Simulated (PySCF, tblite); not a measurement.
# C₂H₁₄Ge₂N₂Si: geometry, infrared bands and NMR shifts

Aim: predict the infrared bands and NMR shifts of C₂H₁₄Ge₂N₂Si (`CN[Si@H](C)[GeH2][NH][GeH3]`).

Computed with tblite 0.8.0 and PySCF 2.14.0, with density-fitted response routines of our own, on a single molecule in the gas phase. Atoms count from 0, in the outputs and in this text.

## 1. Starting geometry

21 atoms, charge 0, multiplicity 1; geometry from: force field or distance geometry start.

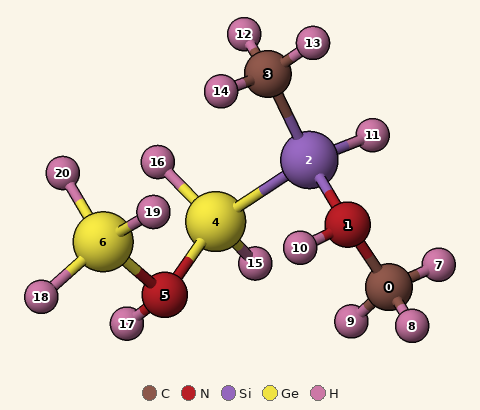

The starting geometry (carbon brown, nitrogen red, silicon purple, germanium yellow, hydrogen pink), atoms numbered.

## 2. Optimising the geometry with GFN2-xTB

What the job is given:

```
{"job": {"kind": "relax", "xc": "GFN2-xTB", "basis": "xTB"}, "charge": 0, "multiplicity": 1}
C     -2.359700     1.309300    -0.821600
N     -1.801600     0.615100     0.316200
Si    -1.018100    -0.926300    -0.211700
C     -0.505000    -1.908600     1.267400
Ge     0.827500    -0.469300    -1.517400
N      1.614300     1.139500    -1.004300
Ge     2.440200     0.855100     0.645300
H     -3.147500     0.696400    -1.299900
H     -2.839500     2.249300    -0.470900
H     -1.586600     1.574000    -1.558400
H     -1.041500     1.208900     0.721800
H     -1.993200    -1.719000    -0.992800
H     -0.023300    -2.853600     0.950400
H     -1.392500    -2.160300     1.885200
H      0.207900    -1.319600     1.887200
H      0.361400    -0.334500    -2.985100
H      1.849500    -1.627000    -1.415800
H      2.383800     1.324900    -1.685600
H      3.465300     1.986000     0.918500
H      1.377200     0.882800     1.777600
H      3.172600    -0.506100     0.655500
```

Command:

```
> OMP_NUM_THREADS=1 python probes_run.py task.json out
```

This one command runs all jobs of the session in turn.

The log of the run:

```text
step      E/eV     max force
  0    -621.56663    1.784
  1    -621.73751    0.807
  2    -621.80931    0.674
  3    -621.86249    0.698
  4    -621.90938    0.390
  5    -621.93675    0.337
  6    -621.97169    0.497
  7    -622.00033    0.478
  8    -622.02644    0.347
  9    -622.04971    0.312
 10    -622.06897    0.323
 11    -622.08159    0.276
 12    -622.08974    0.251
 13    -622.09583    0.220
 14    -622.10155    0.201
 15    -622.10668    0.172
 16    -622.11073    0.147
 17    -622.11393    0.144
 18    -622.11667    0.159
 19    -622.11931    0.177
 20    -622.12214    0.168
 21    -622.12473    0.120
 22    -622.12662    0.096
 23    -622.12816    0.124
 24    -622.12996    0.163
 25    -622.13235    0.173
 26    -622.13499    0.133
 27    -622.13717    0.099
 28    -622.13878    0.092
 29    -622.14028    0.122
 30    -622.14215    0.135
 31    -622.14405    0.106
 32    -622.14543    0.085
 33    -622.14648    0.088
 34    -622.14754    0.085
 35    -622.14878    0.067
 36    -622.15013    0.072
 37    -622.15133    0.082
 38    -622.15234    0.076
 39    -622.15328    0.062
 40    -622.15422    0.058
 41    -622.15503    0.055
 42    -622.15565    0.063
 43    -622.15616    0.058
 44    -622.15676    0.054
 45    -622.15755    0.081
 46    -622.15839    0.083
 47    -622.15910    0.060
 48    -622.15970    0.061
 49    -622.16034    0.071
 50    -622.16120    0.095
 51    -622.16225    0.095
 52    -622.16332    0.076
 53    -622.16432    0.085
 54    -622.16540    0.077
 55    -622.16670    0.095
 56    -622.16816    0.122
 57    -622.16948    0.103
 58    -622.17048    0.061
 59    -622.17130    0.098
 60    -622.17225    0.088
 61    -622.17373    0.130
 62    -622.17501    0.115
 63    -622.17594    0.065
 64    -622.17664    0.064
 65    -622.17713    0.062
 66    -622.17756    0.080
 67    -622.17808    0.053
 68    -622.17876    0.041
 69    -622.17906    0.044
 70    -622.17940    0.038
 71    -622.17963    0.034
 72    -622.17985    0.037
 73    -622.18002    0.036
 74    -622.18016    0.027
 75    -622.18030    0.028
 76    -622.18045    0.029
 77    -622.18062    0.037
 78    -622.18076    0.038
 79    -622.18089    0.024
 80    -622.18102    0.029
 81    -622.18120    0.048
 82    -622.18145    0.059
 83    -622.18173    0.059
 84    -622.18201    0.035
 85    -622.18223    0.040
 86    -622.18242    0.035
 87    -622.18262    0.039
 88    -622.18291    0.042
 89    -622.18329    0.049
 90    -622.18372    0.056
 91    -622.18409    0.052
 92    -622.18437    0.037
 93    -622.18461    0.033
 94    -622.18487    0.043
 95    -622.18508    0.034
 96    -622.18526    0.028
 97    -622.18542    0.026
 98    -622.18556    0.032
 99    -622.18579    0.039
100    -622.18597    0.031
101    -622.18612    0.023
102    -622.18622    0.024
103    -622.18631    0.022
104    -622.18639    0.021
105    -622.18645    0.016
106    -622.18650    0.016
107    -622.18656    0.017
108    -622.18662    0.019
109    -622.18669    0.020
110    -622.18676    0.020
111    -622.18684    0.024
112    -622.18693    0.025
113    -622.18704    0.028
114    -622.18716    0.025
115    -622.18728    0.027
116    -622.18740    0.030
117    -622.18753    0.038
118    -622.18768    0.034
119    -622.18780    0.026
120    -622.18789    0.021
121    -622.18795    0.015
122    -622.18799    0.014
123    -622.18804    0.016
124    -622.18809    0.019
125    -622.18815    0.022
126    -622.18823    0.023
127    -622.18832    0.023
128    -622.18840    0.022
129    -622.18845    0.020
130    -622.18849    0.015
131    -622.18853    0.012
132    -622.18857    0.015
133    -622.18860    0.016
134    -622.18865    0.016
135    -622.18870    0.014
136    -622.18876    0.018
137    -622.18882    0.018
138    -622.18887    0.018
139    -622.18891    0.017
140    -622.18895    0.017
141    -622.18900    0.018
142    -622.18908    0.027
143    -622.18920    0.031
144    -622.18934    0.029
145    -622.18949    0.036
146    -622.18965    0.034
147    -622.18983    0.033
148    -622.19002    0.035
149    -622.19022    0.038
150    -622.19043    0.039
151    -622.19048    0.086
152    -622.19077    0.034
153    -622.19092    0.028
154    -622.19111    0.020
155    -622.19117    0.025
156    -622.19124    0.021
157    -622.19129    0.021
158    -622.19132    0.014
159    -622.19135    0.019
160    -622.19139    0.018
161    -622.19142    0.018
162    -622.19144    0.015
163    -622.19147    0.011
164    -622.19149    0.013
165    -622.19152    0.014
166    -622.19155    0.016
167    -622.19160    0.016
168    -622.19166    0.018
169    -622.19173    0.024
170    -622.19179    0.021
171    -622.19184    0.019
172    -622.19190    0.017
173    -622.19199    0.020
174    -622.19212    0.021
175    -622.19221    0.020
176    -622.19228    0.016
177    -622.19232    0.013
178    -622.19236    0.015
179    -622.19240    0.018
180    -622.19245    0.018
181    -622.19251    0.017
182    -622.19258    0.018
183    -622.19264    0.017
184    -622.19269    0.015
185    -622.19274    0.015
186    -622.19279    0.019
187    -622.19284    0.018
188    -622.19288    0.012
189    -622.19291    0.014
190    -622.19293    0.015
191    -622.19297    0.018
192    -622.19301    0.017
193    -622.19306    0.014
194    -622.19310    0.014
195    -622.19313    0.012
196    -622.19316    0.016
197    -622.19319    0.014
198    -622.19321    0.009
```

Relaxation path: (not every step is listed)

```csv
step,energy from step 0 (eV),largest force (eV/Å)
0,0.0000,1.7836
1,-0.1709,0.8069
2,-0.2427,0.6742
3,-0.2959,0.6977
4,-0.3428,0.3900
5,-0.3701,0.3372
6,-0.4051,0.4968
7,-0.4337,0.4778
8,-0.4598,0.3465
26,-0.5684,0.1332
44,-0.5901,0.0545
62,-0.6084,0.1147
80,-0.6144,0.0286
98,-0.6189,0.0324
116,-0.6208,0.0300
134,-0.6220,0.0157
152,-0.6241,0.0335
170,-0.6252,0.0214
188,-0.6262,0.0120
193,-0.6264,0.0145
194,-0.6265,0.0136
195,-0.6265,0.0119
196,-0.6265,0.0161
197,-0.6266,0.0141
198,-0.6266,0.0093
```

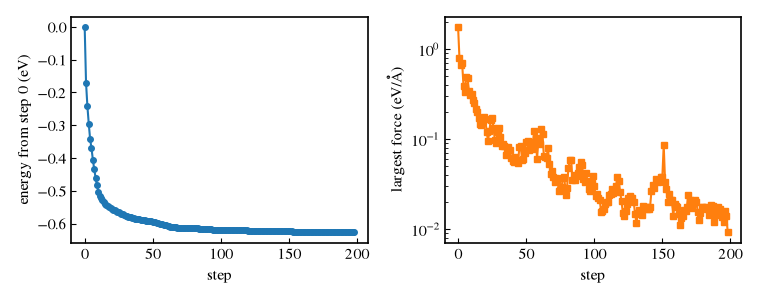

Energy and largest force along the relaxation.

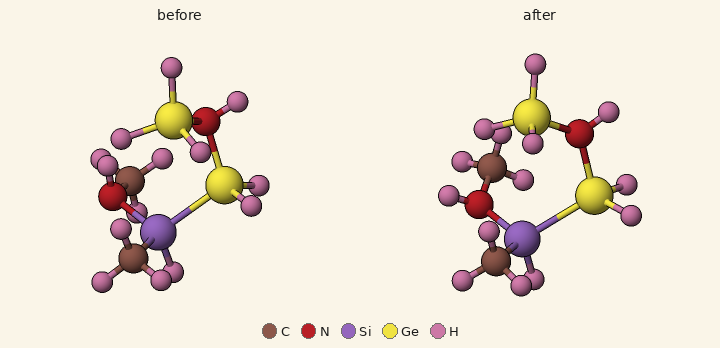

The geometry before (left) and after (right).

Distances of close pairs at the start and the end, largest changes first:

```csv
bond,before (Å),after (Å),change (Å)
N1–Si2,1.808,1.720,-0.088
N5–Ge6,1.867,1.806,-0.061
Si2–Ge4,2.306,2.361,+0.055
Ge6–H19,1.553,1.499,-0.054
Ge6–H18,1.551,1.498,-0.052
Si2–C3,1.848,1.897,+0.048
Ge6–H20,1.546,1.508,-0.038
N1–H10,1.046,1.009,-0.037
```

The next job starts from the end point, and lists it.

## 3. Vibrational analysis with GFN2-xTB

What the job is given:

```
{"job": {"kind": "ir", "xc": "GFN2-xTB", "basis": "xTB"}, "charge": 0, "multiplicity": 1}
C     -1.900383     1.517244    -0.619591
N     -1.807663     0.379874     0.265155
Si    -1.071437    -1.092004    -0.233238
C     -0.462946    -2.002438     1.315380
Ge     0.712809    -0.736876    -1.738431
N      1.720290     0.710485    -1.166921
Ge     2.147607     1.098747     0.543868
H     -2.061512     1.157149    -1.634382
H     -2.742536     2.150619    -0.335133
H     -0.986778     2.123837    -0.611909
H     -1.718539     0.663983     1.229510
H     -2.106549    -1.868707    -0.943246
H     -0.066871    -2.976597     1.046907
H     -1.267924    -2.156747     2.025833
H      0.328103    -1.448479     1.816428
H      0.378221    -0.313340    -3.167267
H      1.704348    -1.879274    -1.992252
H      2.437657     0.980876    -1.824106
H      3.041515     2.300907     0.513846
H      0.880001     1.421942     1.276634
H      2.833666    -0.014259     1.294632
```

The log of the run:

```text
mode    cm-1     km/mol
  1      24.2      3.63
  2      34.5      0.17
  3      56.0      0.05
  4      74.1      1.19
  5      92.9      2.85
  6     109.1      0.50
  7     124.2      0.12
  8     135.6      2.58
  9     139.2      2.52
 10     151.0      4.01
 11     224.9     15.55
 12     279.7      9.73
 13     313.1     16.98
 14     340.3     44.50
 15     365.7     96.66
 16     455.4    120.83
 17     458.3     27.41
 18     550.9     68.17
 19     576.8     72.14
 20     601.5    139.31
 21     624.3     94.71
 22     650.9    545.87
 23     685.2    112.28
 24     741.6    102.10
 25     753.1    341.27
 26     783.2     25.30
 27     800.4     86.08
 28     817.0    168.96
 29     821.6    151.62
 30     852.9    283.10
 31     861.3    175.82
 32     872.2    117.22
 33    1059.1     19.52
 34    1097.5     75.65
 35    1107.0      3.13
 36    1152.5     66.16
 37    1347.9     64.49
 38    1364.0      8.25
 39    1419.6      0.27
 40    1480.1      0.04
 41    1483.8      4.46
 42    1488.1      0.32
 43    1491.8      4.91
 44    1732.8    553.24
 45    1819.0    632.41
 46    1905.4    279.52
 47    1982.1    459.52
 48    2031.9    565.22
 49    2128.7    359.39
 50    2897.9     49.57
 51    2977.1     49.09
 52    3009.3     29.83
 53    3013.7     26.24
 54    3045.5     18.62
 55    3050.6     28.53
 56    3408.5      2.72
 57    3432.2      5.56
```

Hardware: 1 thread of Arm Neoverse V1, shared host.

The strongest bands and the atoms that carry them (share of the mass-weighted mode):

```csv
cm⁻¹,km/mol,atoms
651,545.9,"N5 23 %, H11 18 %, H15 18 %, H19 15 %"
753,341.3,"N5 39 %, H15 25 %, H16 13 %"
853,283.1,"Si2 18 %, H19 18 %, H12 12 %, H20 10 %"
1733,553.2,"H16 82 %, H15 17 %"
1819,632.4,"H15 81 %, H16 17 %"
1982,459.5,"H19 52 %, H18 28 %, H20 19 %"
2032,565.2,"H18 59 %, H19 38 %"
2129,359.4,H11 97 %
```

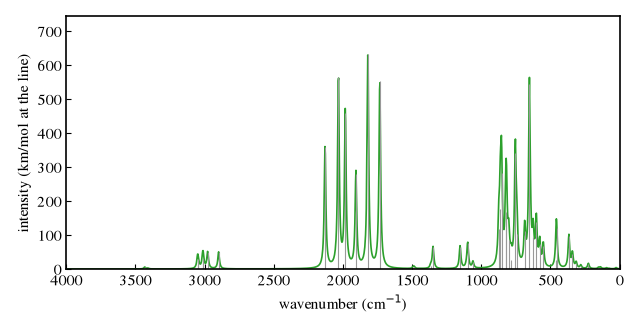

The infrared spectrum from these modes, unscaled. Lines are broadened to a width of 14 cm⁻¹ (Lorentzian).

## 4. Shielding tensors: PBE0/pcSseg-1

Settings changed since step 3:

```diff
@@ -1,2 +1,2 @@
-{"job": {"kind": "ir", "xc": "GFN2-xTB", "basis": "xTB"}, "charge": 0, "multiplicity": 1}
+{"job": {"kind": "nmr", "xc": "PBE0", "basis": "pcSseg-1"}, "charge": 0, "multiplicity": 1}
 C     -1.900383     1.517244    -0.619591
```

With the program's defaults for keys left out, this is: GIAO PBE0/pcSseg-1 NMR shielding, non-relativistic, gas phase.

The log of the run:

```text
coarse grid: 76456 points
cycle   1  E = -4636.1645886690  dE = -9.040e-01  |g| = 1.316e+00  |ddm| = 4.253e+00
cycle   2  E = -4636.0118358500  dE =  1.528e-01  |g| = 1.496e+00  |ddm| = 1.696e+00
cycle   3  E = -4636.3025427166  dE = -2.907e-01  |g| = 2.789e-01  |ddm| = 1.262e+00
cycle   4  E = -4636.3184518874  dE = -1.591e-02  |g| = 8.654e-02  |ddm| = 2.794e-01
cycle   5  E = -4636.3196658126  dE = -1.214e-03  |g| = 1.367e-02  |ddm| = 7.677e-02
cycle   6  E = -4636.3197032970  dE = -3.748e-05  |g| = 6.066e-03  |ddm| = 2.146e-02
cycle   7  E = -4636.3197101565  dE = -6.860e-06  |g| = 9.639e-04  |ddm| = 6.250e-03
final grid: 157616 points
cycle   8  E = -4636.3197105904  dE = -1.289e-07  |g| = 1.185e-03  |ddm| = 4.152e-03
cycle   9  E = -4636.3197102892  dE =  3.012e-07  |g| = 1.720e-03  |ddm| = 2.601e-03
cycle  10  E = -4636.3197109005  dE = -6.113e-07  |g| = 1.612e-04  |ddm| = 1.559e-03
cycle  11  E = -4636.3197109067  dE = -6.261e-09  |g| = 4.333e-05  |ddm| = 2.121e-04
cycle  12  E = -4636.3197109071  dE = -3.338e-10  |g| = 7.302e-06  |ddm| = 3.663e-05
converged SCF energy = -4636.3197109071

GIAO shielding tensors (ppm)
atom      isotropic    diamagn.    paramagn.     s11        s22        s33       span
  0 C      154.155     244.600     -90.444    130.860    145.952    185.655     54.795
  1 N      254.306     326.509     -72.203    214.162    254.757    294.000     79.837
  2 Si     372.744     880.640    -507.896    325.655    353.472    439.104    113.449
  3 C      189.418     254.600     -65.182    179.872    191.784    196.598     16.726
  4 Ge    1491.791    2759.439   -1267.648   1370.646   1408.416   1696.312    325.666
  5 N      287.281     327.832     -40.552    259.848    260.019    341.976     82.127
  6 Ge    1464.858    2758.235   -1293.378   1319.313   1406.302   1668.959    349.646
  7 H       29.130      29.803      -0.673     25.313     27.481     34.596      9.283
  8 H       28.889      27.509       1.380     23.275     26.421     36.972     13.697
  9 H       28.479      31.204      -2.725     22.553     29.461     33.422     10.869
 10 H       32.182      35.310      -3.128     23.774     31.158     41.613     17.840
 11 H       26.411      28.910      -2.500     22.371     24.447     32.415     10.044
 12 H       31.445      30.059       1.386     26.647     28.569     39.121     12.474
 13 H       31.027      29.659       1.368     26.232     27.884     38.966     12.734
 14 H       30.957      33.714      -2.756     25.735     30.538     36.600     10.865
 15 H       26.684      30.517      -3.833     20.303     21.992     37.758     17.455
 16 H       26.696      30.454      -3.758     19.825     22.161     38.101     18.275
 17 H       33.036      32.174       0.862     20.479     30.534     48.095     27.615
 18 H       27.238      29.606      -2.368     20.136     22.046     39.531     19.394
 19 H       27.370      32.591      -5.221     19.888     25.019     37.203     17.315
 20 H       27.038      30.468      -3.430     20.503     22.294     38.317     17.814
```

Wall time 93 s (1 thread of Arm Neoverse V1, shared host); peak memory 1.2 GiB.

Shifts follow as δ = σ(reference) − σ, with reference shieldings (ppm) from runs at the same level and on the same kind of geometry: ¹H TMS 31.72, ¹³C TMS 186.9, ²⁹Si TMS 349.2, ¹⁵N NH3 267.7, ⁷³Ge GeMe4 1331. The references are single molecules in the gas phase, so shifts against H2O, NH3, PH3, H3PO4 or CFCl3 are not on the usual liquid scales and can be off by tens of ppm. Atoms listed in one row are averaged.

```csv
atoms,environment,σ (ppm),δ (ppm)
C0,methyl carbon bonded to N,154.2,32.8
C3,methyl carbon bonded to Si,189.4,-2.5
H11,"hydrogen on a silicon bonded to C, Ge, N",26.41,5.31
H15,"hydrogen on a germanium bonded to N, Si",26.68,5.03
H16,"hydrogen on a germanium bonded to N, Si",26.70,5.02
"H18, H19, H20",hydrogen on a germanium bonded to N,27.22,4.50
"H7, H8, H9",hydrogen on a methyl carbon bonded to N,28.83,2.88
"H12, H13, H14",hydrogen on a methyl carbon bonded to Si,31.14,0.57
H10,"hydrogen on a nitrogen bonded to C, Si",32.18,-0.46
H17,hydrogen on a nitrogen bonded to 2 Ge,33.04,-1.32
N1,"nitrogen bonded to C, Si, H",254.3,13.4
N5,"nitrogen bonded to 2 Ge, H",287.3,-19.6
Si2,"silicon bonded to C, Ge, N, H",372.7,-23.6
Ge6,"germanium bonded to N, 3 H",1465,-134
Ge4,"germanium bonded to N, Si, 2 H",1492,-161
```

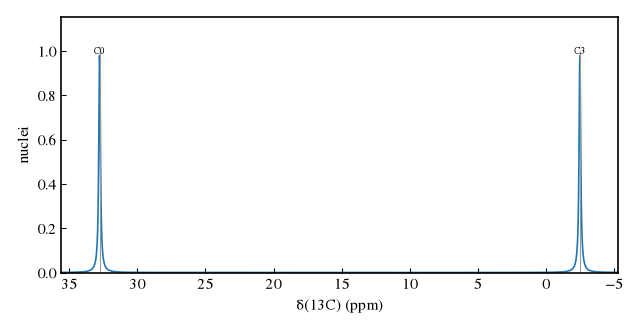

¹³C lines at the computed shifts, without couplings. Lines are broadened to a width of 0.14 ppm (Lorentzian).

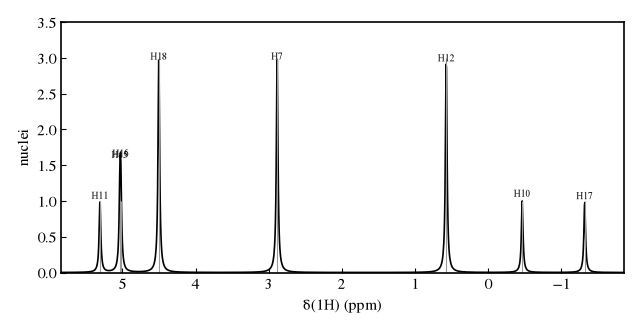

¹H lines at the computed shifts, without couplings. Lines are broadened to a width of 0.03 ppm (Lorentzian).

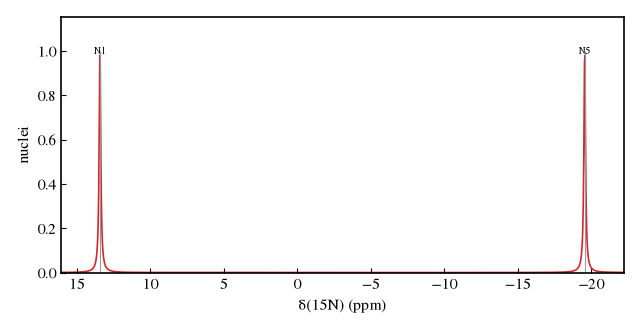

¹⁵N lines at the computed shifts, without couplings. Lines are broadened to a width of 0.13 ppm (Lorentzian).

The run also stored atomic charges by several schemes (e):

```csv
atoms,Mulliken,IAO,Hirshfeld,ESP fit
C0,-0.11,-0.29,-0.07,-0.12
N1,-0.68,-0.68,-0.25,-0.69
Si2,0.78,0.80,0.32,0.60
C3,-0.64,-0.71,-0.21,-0.68
Ge4,0.18,0.41,0.26,0.21
N5,-0.94,-0.87,-0.34,-0.72
Ge6,0.43,0.61,0.33,0.38
```

ESP fit charges:

C0 -0.12; N1 -0.69; Si2 0.60; C3 -0.68; Ge4 0.21; N5 -0.72; Ge6 0.38; H7 0.11; H8 0.09; H9 0.07; H10 0.37; H11 -0.13; H12 0.18; H13 0.18; H14 0.16; H15 -0.08; H16 -0.07; H17 0.37; H18 -0.08; H19 -0.07; H20 -0.08

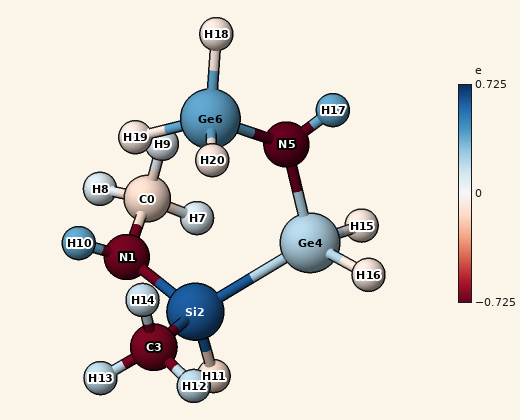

ESP fit charges, as colours on the atoms.

Mayer bond orders: C0–N1 0.98, N1–Si2 1.00, Si2–C3 0.96, Si2–Ge4 0.84, Ge4–N5 0.81, N5–Ge6 0.92.

Orbitals, density, ELF and potential are computed afterwards from the orbital file.

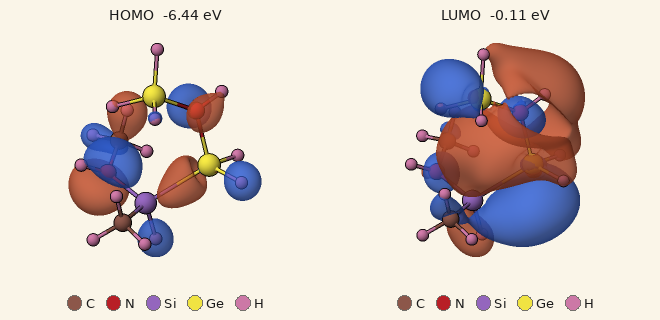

Frontier orbitals at PBE0/pcSseg-1; each surface holds 70 % of the orbital's density, blue and red mark the sign.

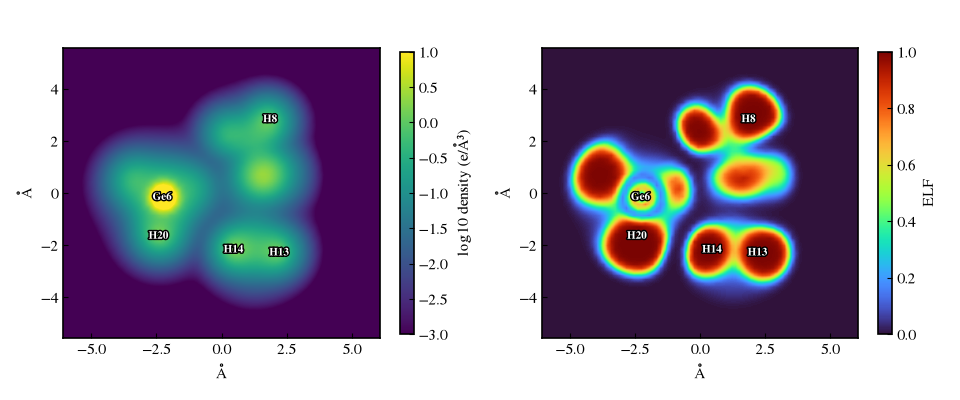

Density (left) and ELF (right) in a plane through or near 5 of the atoms.

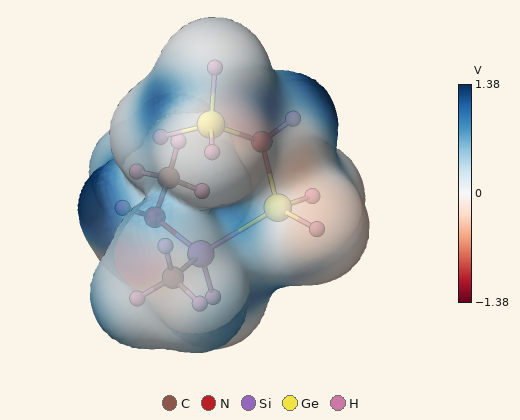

The potential that a unit positive charge feels on the 0.002 e/bohr³ surface, from -1.07 V near N1 to 1.38 V near H10.

## 5. What came out

| quantity | value |
| --- | --- |
| strongest single infrared mode (GFN2-xTB) | 1819 cm⁻¹, 632 km/mol |
| zero-point energy (GFN2-xTB) | 93.3 kcal/mol |
| ¹³C shifts against TMS (PBE0/pcSseg-1) | 32.8, -2.5 ppm |
| ¹H shifts against TMS (PBE0/pcSseg-1, means over atoms taken as alike) | 5.31, 5.03, 5.02, 4.50, 2.88, 0.57, -0.46, -1.32 ppm |
| ¹⁵N shifts against NH3 (PBE0/pcSseg-1) | 13.4, -19.6 ppm |
| ²⁹Si shifts against TMS (PBE0/pcSseg-1) | -23.6 ppm |
| ⁷³Ge shifts against GeMe4 (PBE0/pcSseg-1) | -134, -161 ppm |
| surface potential, least and greatest | -1.07 V and 1.38 V |

**Reading.** Over 198 steps the energy fell by 0.627 eV; of the close pairs, N1–Si2 changed most, 1.808 to 1.720 Å. All 57 modes are real, so the xTB geometry is a minimum. The strongest single mode, at 1819 cm⁻¹, moves mainly H15. Unscaled tight-binding wavenumbers are off by several per cent, some by more. Its intensities can rank the bands wrongly. The most deshielded carbon is C0 (methyl carbon bonded to N), at 32.8 ppm: deshielded by the electronegative neighbour. At PBE0/pcSseg-1: The widest tensor belongs to Ge6: span 350 ppm, with a paramagnetic part of -1293 ppm. Spin-orbit coupling is left out, which matters for shieldings and couplings at and beside the heavy atoms.
